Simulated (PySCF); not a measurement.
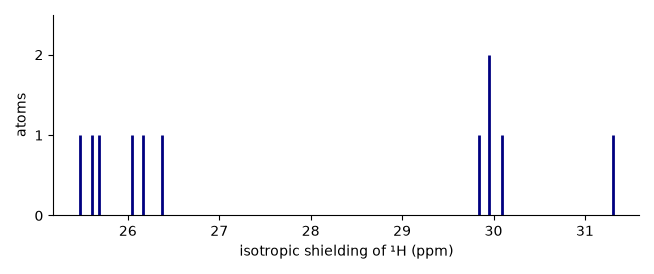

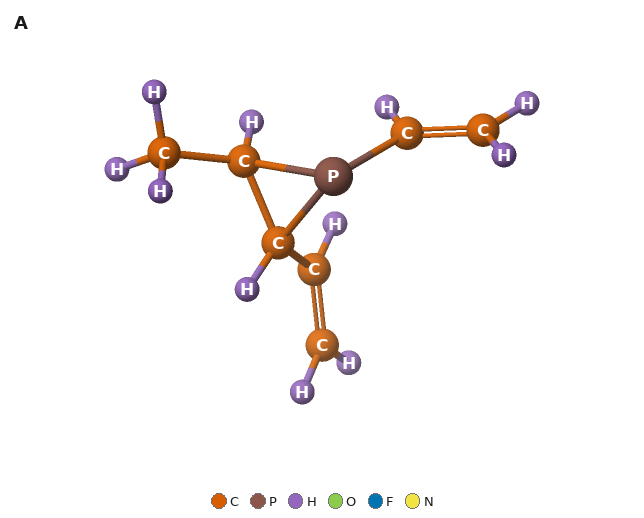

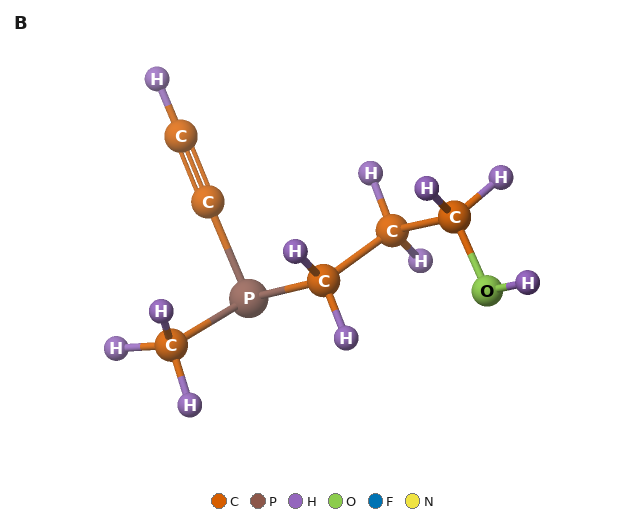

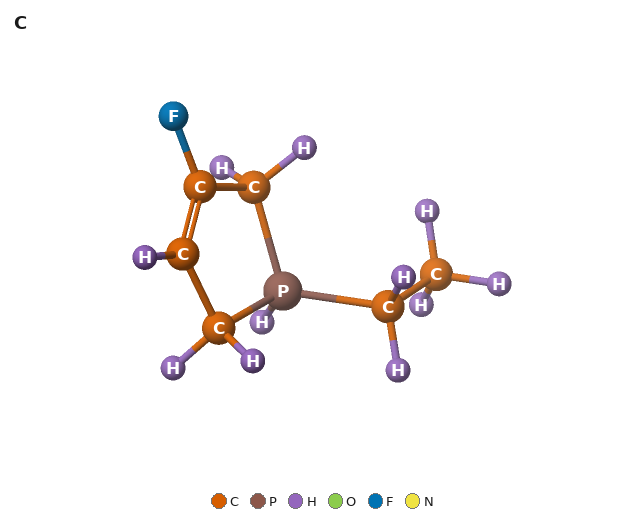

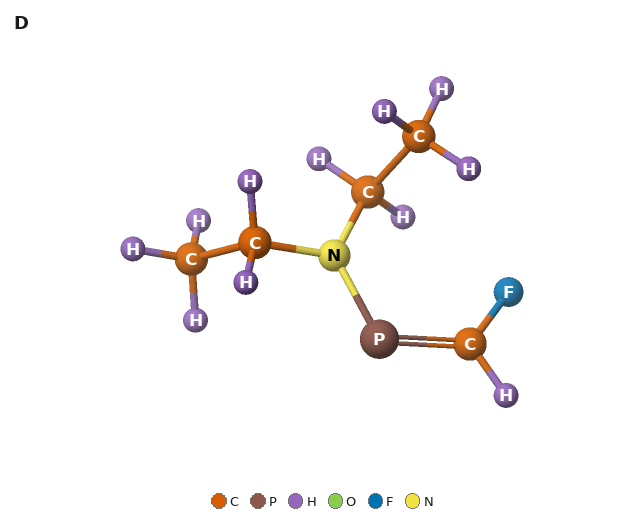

The sticks are computed shieldings of one of the molecules, for one fixed geometry (GFN2-xTB) with near-equal lines merged to their mean. Low shielding means a high chemical shift. Method: GIAO PBE0/pcSseg-1 NMR shielding, non-relativistic, gas phase (PySCF 2.14.0).

Question: Which molecule gives this pattern?

Answer: A, `C=C[C@@H]1[C@@H](C)P1C=C`. Its 11 H atoms give lines at 25.47, 25.61, 25.68, 26.05, 26.17, 26.37, 29.84, 29.95 (2 atoms), 30.09, 31.31 ppm.

The geometry is semi-empirical. Around P such bond lengths and angles can be off by a tenth of an ångström or more and by several degrees, and values that hang on the shape move with them.

Run times: 4 timed runs behind this (PBE0/pcSseg-1 NMR shielding; inputs of 19 atoms) took 82 s to 2.1 min of wall time each, on one thread (processor not recorded).
